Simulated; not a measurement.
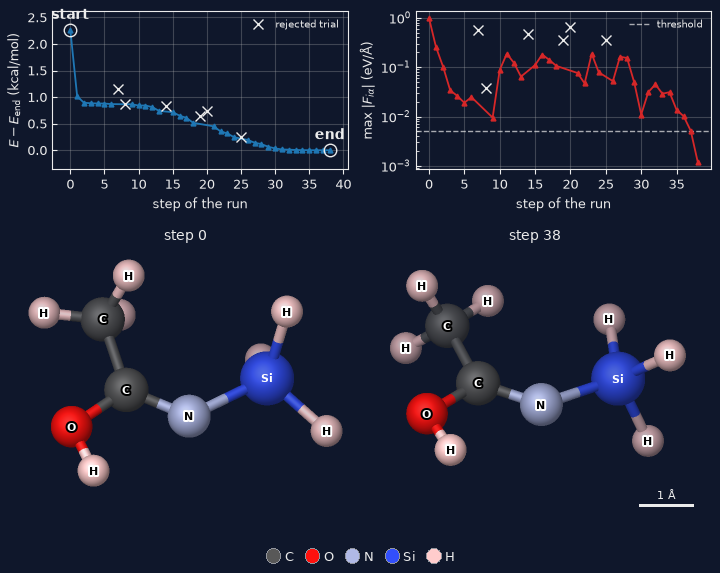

First and last geometry of a relaxation of C₂H₇NOSi, with the history of the run. Style: ball-and-stick. Shown at a tilt.

The start comes from PBE-D4/def2-SVP.

Theory: RKS PBE0-D4/def2-TZVP.

Input
```yaml
crystal:
  periodic: [false, false, false]
  atoms:
    - {symbol: C, position_ang: [-1.517785, -0.148338, 0.168755]}
    - {symbol: C, position_ang: [-0.203116, -0.293038, 0.897000]}
    - {symbol: O, position_ang: [-0.376129, -0.685966, 2.181368]}
    - {symbol: N, position_ang: [0.977038, -0.086728, 0.445068]}
    - {symbol: Si, position_ang: [1.433812, 0.430171, -1.158894]}
    - {symbol: H, position_ang: [-1.662957, 0.911001, -0.128155]}
    - {symbol: H, position_ang: [-1.499326, -0.747795, -0.763347]}
    - {symbol: H, position_ang: [-2.371044, -0.466768, 0.793673]}
    - {symbol: H, position_ang: [0.536265, -0.737012, 2.546162]}
    - {symbol: H, position_ang: [0.934090, 1.825428, -1.458411]}
    - {symbol: H, position_ang: [0.894894, -0.489833, -2.232495]}
    - {symbol: H, position_ang: [2.931258, 0.433678, -1.256624]}
basis:
  gaussian: {orbitals: def2-TZVP}
hamiltonian: {xc: pbe0, dispersion: d4}
relax: {f_tol: 0.005, max_steps: 150}
```

Command:
```bash
dft run in.yaml --threads 4 --pin off --events-out ev --progress --plain --max-ram 10444MiB
```

Did the run converge, and what did it change?

It converged. The atom that moves furthest after the best rigid fit is H8 (1.14 Å). By element the largest moves are H 1.14 Å, O 0.41 Å, N 0.28 Å, C 0.24 Å, Si 0.04 Å. Near-neighbour distances that change, for instance: N4–Si5 1.746 → 1.715 Å, Si5–H10 1.512 → 1.485 Å, C2–N4 1.280 → 1.259 Å, Si5–H11 1.513 → 1.495 Å. Among the angles between lasting bonds that change: C2–N4–Si5 127.8° → 132.4°, N4–Si5–H10 111.6° → 108.5°, H6–C1–H7 107.1° → 109.6°. Among other motions, groups turn about N4–Si5 by about 55°, C1–C2 by about 55°. The energy falls by 2.26 kcal/mol in 32 accepted moves (38 points after the start). Largest force component: 0.99 eV/Å at the start, 0.0012 eV/Å at the end. The line search rejected the trial steps at points 7, 8, 14, 19, 20, 25 of the run, counted from 0. Cost: 2.1 min on 4 threads of Arm Neoverse V1, on a shared host.

| step | E − E(0), kcal/mol | largest force component, eV/Å | note |
| --- | --- | --- | --- |
| 0 | 0.00 | 0.9918 |  |
| 1 | -1.25 | 0.2535 |  |
| 2 | -1.37 | 0.1014 |  |
| 3 | -1.38 | 0.0340 |  |
| 4 | -1.38 | 0.0261 |  |
| 5 | -1.38 | 0.0190 |  |
| 6 | -1.40 | 0.0247 |  |
| 7 | -1.10 | 0.5576 | rejected |
| 8 | -1.40 | 0.0381 | rejected |
| 9 | -1.40 | 0.0095 |  |
| 10 | -1.42 | 0.0875 |  |
| 11 | -1.42 | 0.1874 |  |
| 13 | -1.52 | 0.0644 |  |
| 14 | -1.44 | 0.4709 | rejected |
| 16 | -1.61 | 0.1804 |  |
| 17 | -1.65 | 0.1403 |  |
| 19 | -1.61 | 0.3571 | rejected |
| 20 | -1.53 | 0.6371 | rejected |
| 22 | -1.91 | 0.0470 |  |
| 23 | -1.95 | 0.1868 |  |
| 25 | -2.02 | 0.3525 | rejected |
| 26 | -2.07 | 0.0521 |  |
| 28 | -2.15 | 0.1530 |  |
| 29 | -2.20 | 0.0498 |  |
| 31 | -2.25 | 0.0312 |  |
| 32 | -2.25 | 0.0448 |  |
| 34 | -2.26 | 0.0311 |  |
| 35 | -2.26 | 0.0137 |  |
| 37 | -2.26 | 0.0052 |  |
| 38 | -2.26 | 0.0012 |  |
